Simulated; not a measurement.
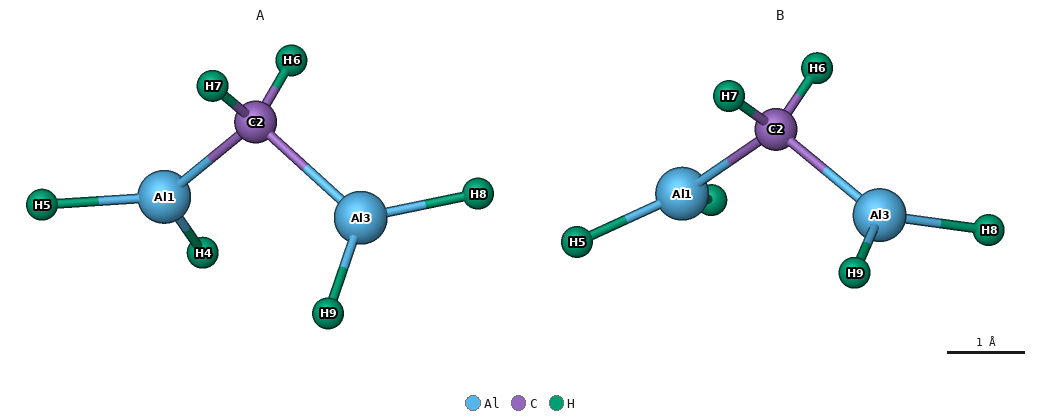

Two geometries of CH₆Al₂ (coarse preliminary run), drawn at one scale. One is the start of a relaxation, the other its converged end. A ball-and-stick model, seen at a tilt.

Level of theory: RKS PBE-D4/def2-SVP. (force threshold 0.03 eV/Å; at most 200 steps)

Q: Which geometry has the lower energy?

A: Structure B is the relaxed one. The start comes from a force field. The atom that moves furthest after the best rigid fit is H4 (0.81 Å). By element the largest moves are H 0.81 Å, Al 0.16 Å, C 0.10 Å. Among the contacts that change: Al1–H4 1.553 → 1.604 Å, Al1–H5 1.639 → 1.605 Å, C2–Al3 1.987 → 1.953 Å, Al1–C2 1.925 → 1.953 Å. Bond angles that change, for instance: Al1–C2–Al3 108.4° → 117.9°, Al1–C2–H7 110.8° → 107.2°, Al3–C2–H7 110.2° → 107.0°. Among other motions, groups turn about C2–Al3 by about 30°, Al1–C2 by about 30°. After 11 geometry steps the energy has fallen by 0.130 eV. Largest force component: 1.3 eV/Å at the start, 0.022 eV/Å at the end.

The run behind this (9 atoms in its input) took 12 s (wall time) on 2 threads of Arm Neoverse V2. The command was `dft run in.yaml --threads 2 --pin off --events-out ev --progress --plain --max-ram 4352MiB`. The host was shared with other jobs. The program was a development build.
